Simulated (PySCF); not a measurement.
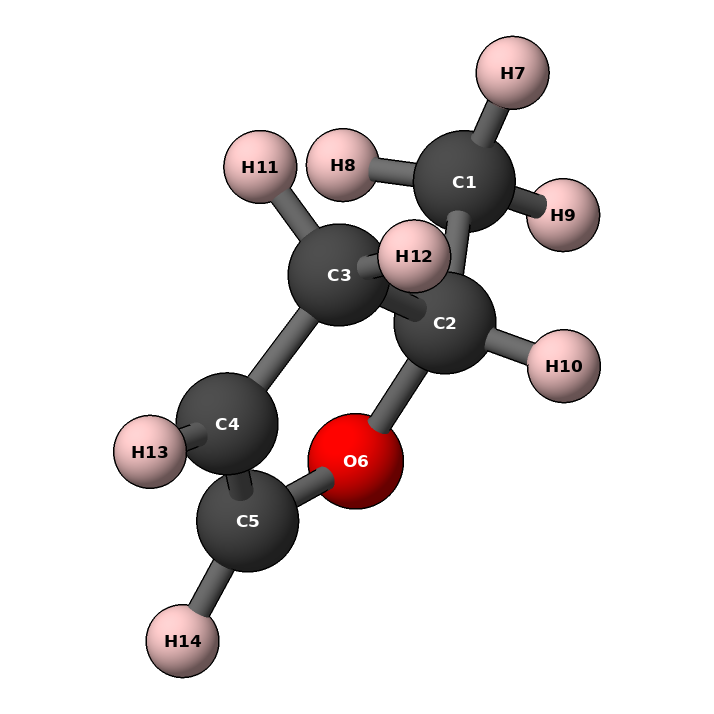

Geometry: a frame of a GFN2-xTB molecular-dynamics simulation, not a minimum. Method: GIAO PBE0/pcSseg-1 NMR shielding, non-relativistic, gas phase (PySCF 2.14.0). Principal shieldings σ11 ≤ σ22 ≤ σ33, span Ω = σ33 − σ11, skew κ = 3(σiso − σ22)/Ω.

Give the shielding tensors of the O atoms.

| atom | σ11 | σ22 | σ33 | σiso | Ω | κ |
| --- | --- | --- | --- | --- | --- | --- |
| O6 | 109.6 | 150.1 | 249.2 | 169.6 | 139.5 | 0.42 |

Shieldings and span in ppm.

The PBE0/pcSseg-1 NMR shielding run behind this (14 atoms in its input) took 49 s (wall time) on one thread (processor not recorded).
